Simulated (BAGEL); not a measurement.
# AlGeH4F (SMILES [F][AlH][GeH3]): HF/6-31G(d) (density fitting with qzvpp-jkfit, spherical functions)

Aim: the vertical singlet–triplet gap of AlGeH4F at HF/6-31G* (density fitting with qzvpp-jkfit, spherical functions), from 2 runs. 

The results are computed with BAGEL 1.2.2.

1 further run of the same task is left out (it didn't finish).

## 1. The system as given

The species is AlGeH4F (7 atoms), meant as a singlet with charge 0. SMILES: `[F][AlH][GeH3]`. The coordinates come from a PBE0-D4/def2-TZVP relaxation.

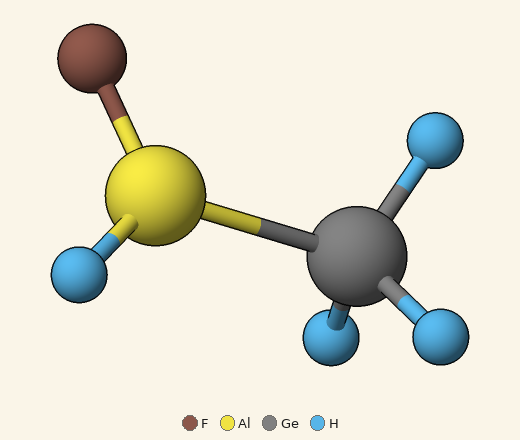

Viewed from a chosen angle; fluorine brown, aluminium yellow, germanium grey, hydrogen blue.

## 2. The energy at HF/6-31G(d) (density fitting with qzvpp-jkfit, spherical functions)

hf.json reads:

```json
{ "bagel" : [

{
  "title" : "molecule",
  "basis" : "6-31gs.json",
  "df_basis" : "qzvpp-jkfit",
  "angstrom" : true,
  "geometry" : [
    { "atom" : "F", "xyz" : [      -2.002000,      -1.487800,       0.716500 ] },
    { "atom" : "Al", "xyz" : [      -0.491500,      -1.327100,       0.066600 ] },
    { "atom" : "Ge", "xyz" : [       0.428200,       0.960300,      -0.065100 ] },
    { "atom" : "H", "xyz" : [       0.204000,      -2.659900,      -0.422600 ] },
    { "atom" : "H", "xyz" : [       0.095700,       1.599200,      -1.428000 ] },
    { "atom" : "H", "xyz" : [      -0.136400,       1.887000,       1.024800 ] },
    { "atom" : "H", "xyz" : [       1.963300,       0.960200,       0.062300 ] }
  ]
},

{
  "title" : "hf"
},

{
  "title" : "print",
  "file" : "orbitals.molden",
  "orbitals" : true
}

]}
```

The basis set 6-31G* is read from a file made from the Basis Set Exchange's data (not shown).

Launch:

```sh
$ BAGEL_NUM_THREADS=1 BAGEL hf.json > hf.out
```

Log:

```text
* using 1 threads per process

  ===============================================================
  ===============================================================

  *** Geometry ***

  { "atom" : "F", "xyz" : [     -3.783232,     -2.811535,      1.353989 ] },
  { "atom" : "Al", "xyz" : [     -0.928800,     -2.507856,      0.125856 ] },
  { "atom" : "Ge", "xyz" : [      0.809181,      1.814704,     -0.123021 ] },
  { "atom" : "H", "xyz" : [      0.385504,     -5.026483,     -0.798598 ] },
  { "atom" : "H", "xyz" : [      0.180847,      3.022050,     -2.698529 ] },
  { "atom" : "H", "xyz" : [     -0.257759,      3.565913,      1.936591 ] },
  { "atom" : "H", "xyz" : [      3.710099,      1.814515,      0.117730 ] },

  Number of auxiliary basis functions:      543

  Since a DF basis is specified, we compute 2- and 3-index integrals:
    o Being stored without compression. Storage requirement is 0.023 GB

  Number of basis functions:       72
  Number of electrons      :       58

    * METHOD: MOLECULE                             0.28

  *** RHF ***

  === Nuclear Repulsion ===
   223.9502858712

      * DIIS with orbital gradients will be used.

  === RHF iteration (6-31gs.json) ===
      0      -2418.64876120          0.01832387           0.08
      1      -2418.74759926          0.01247398           0.08
      2      -2418.80588818          0.00118743           0.07
      3      -2418.80711130          0.00015255           0.07
      4      -2418.80713059          0.00002978           0.08
      5      -2418.80713138          0.00000998           0.08
      6      -2418.80713144          0.00000373           0.07
      7      -2418.80713144          0.00000094           0.07
      8      -2418.80713145          0.00000019           0.08
      9      -2418.80713145          0.00000005           0.08
     10      -2418.80713145          0.00000002           0.08
     11      -2418.80713145          0.00000001           0.08
    * SCF iteration converged.

    * Permanent dipole moment:
           (   -0.478769,     0.030544,     0.196319) a.u.

    * METHOD: HF                                   1.16

    * METHOD: PRINT                                0.01

  ===============================================================
```

Wall time 1.6 s (1 thread of Arm Neoverse V2, shared host); peak memory 0.12 GiB.

## 3. The triplet at the same level

job.json reads:

```json
{ "bagel": [

{
  "title": "molecule",
  "basis": "6-31gs.json",
  "df_basis": "qzvpp-jkfit",
  "angstrom": true,
  "geometry": [
    { "atom": "F", "xyz": [   -2.002000,   -1.487800,    0.716500 ] },
    { "atom": "Al", "xyz": [   -0.491500,   -1.327100,    0.066600 ] },
    { "atom": "Ge", "xyz": [    0.428200,    0.960300,   -0.065100 ] },
    { "atom": "H", "xyz": [    0.204000,   -2.659900,   -0.422600 ] },
    { "atom": "H", "xyz": [    0.095700,    1.599200,   -1.428000 ] },
    { "atom": "H", "xyz": [   -0.136400,    1.887000,    1.024800 ] },
    { "atom": "H", "xyz": [    1.963300,    0.960200,    0.062300 ] }
  ]
},
{
  "title": "uhf",
  "nopen": 2
},
{
  "title": "print",
  "file": "orbitals.molden",
  "orbitals": true
}

]}
```

The basis set 6-31G* is read from a file made from the Basis Set Exchange's data (not shown).

Launch:

```sh
$ BAGEL_NUM_THREADS=1 BAGEL job.json > job.out
```

Log:

```text
* using 1 threads per process

  ===============================================================
  ===============================================================

  *** Geometry ***

  { "atom" : "F", "xyz" : [     -3.783232,     -2.811535,      1.353989 ] },
  { "atom" : "Al", "xyz" : [     -0.928800,     -2.507856,      0.125856 ] },
  { "atom" : "Ge", "xyz" : [      0.809181,      1.814704,     -0.123021 ] },
  { "atom" : "H", "xyz" : [      0.385504,     -5.026483,     -0.798598 ] },
  { "atom" : "H", "xyz" : [      0.180847,      3.022050,     -2.698529 ] },
  { "atom" : "H", "xyz" : [     -0.257759,      3.565913,      1.936591 ] },
  { "atom" : "H", "xyz" : [      3.710099,      1.814515,      0.117730 ] },

  Number of auxiliary basis functions:      543

  Since a DF basis is specified, we compute 2- and 3-index integrals:
    o Being stored without compression. Storage requirement is 0.023 GB

  Number of basis functions:       72
  Number of electrons      :       58

    * METHOD: MOLECULE                             0.26

  *** Open-shell HF ***

  === Nuclear Repulsion ===
   223.9502858712

      * DIIS with orbital gradients will be used.

  === UHF iteration (6-31gs.json) ===
      0      -2418.45583932          0.03719835           0.13
      1      -2418.57066542          0.02606857           0.13
      2      -2418.61340869          0.01658012           0.13
      3      -2418.64114684          0.00161771           0.13
      4      -2418.64285878          0.00084935           0.13
      5      -2418.64366732          0.00044400           0.13
      6      -2418.64402101          0.00020729           0.13
      7      -2418.64413646          0.00009738           0.13
      8      -2418.64419186          0.00003831           0.13
      9      -2418.64420133          0.00001927           0.13
     10      -2418.64420333          0.00000847           0.13
     11      -2418.64420352          0.00000394           0.13
     12      -2418.64420353          0.00000195           0.13
     13      -2418.64420354          0.00000131           0.13
     14      -2418.64420354          0.00000094           0.13
     15      -2418.64420354          0.00000072           0.13
     16      -2418.64420354          0.00000051           0.13
     17      -2418.64420354          0.00000036           0.13
     18      -2418.64420354          0.00000020           0.13
     19      -2418.64420354          0.00000008           0.13
     20      -2418.64420354          0.00000005           0.13
     21      -2418.64420354          0.00000003           0.14
     22      -2418.64420354          0.00000002           0.13
     23      -2418.64420354          0.00000002           0.13
     24      -2418.64420354          0.00000001           0.13
     25      -2418.64420354          0.00000001           0.13
    * SCF iteration converged.

    * S^2 (UHF) is 2.0063

    * Permanent dipole moment:
           (   -1.067208,    -1.411013,     0.367178) a.u.

    * METHOD: UHF                                  3.59

    * METHOD: PRINT                                0.01

  ===============================================================
```

Run time: 4.2 s. Hardware: 1 thread of Arm Neoverse V2, shared host; peak memory 0.12 GiB.

## 4. Summary of results

Level: HF/6-31G* (density fitting with qzvpp-jkfit, spherical functions).

```
                                        quantity           value
                           singlet: total energy  -2418.80713 Eh
                          singlet: dipole moment          1.32 D
                            singlet: HOMO energy       -10.35 eV
                            singlet: LUMO energy         1.11 eV
                          singlet: HOMO–LUMO gap        11.46 eV
                           triplet: total energy  -2418.64420 Eh
                          triplet: dipole moment          4.59 D
                                   triplet: ⟨S²⟩           2.006
vertical energy of the triplet above the singlet        4.433 eV
```

**Reading.** At this shape the triplet lies 4.43 eV (102 kcal/mol) above the singlet.
